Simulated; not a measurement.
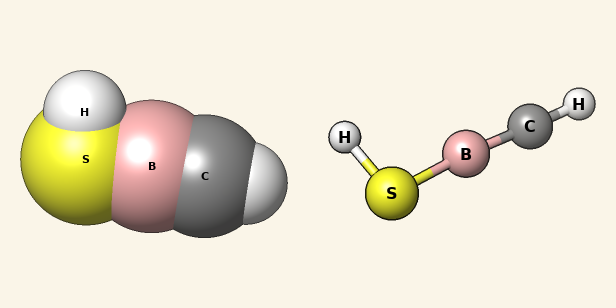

The same structure drawn twice, from different directions.

Charge +1, singlet. The geometry was computed by an optimisation with PBE0-D4/def2-TZVP. No frequency run is at hand to confirm it as a minimum.

Identify the structure.

Formula CH₂BS⁺. All atoms lie on one plane. Coordination: 1 C linear; 1 B linear; 1 S bent.

Timing: the PBE0-D4/def2-TZVP run behind this (5 atoms in its input) took 21 s of wall time on 2 threads of Intel Xeon. The host was shared, and the program was a development build.
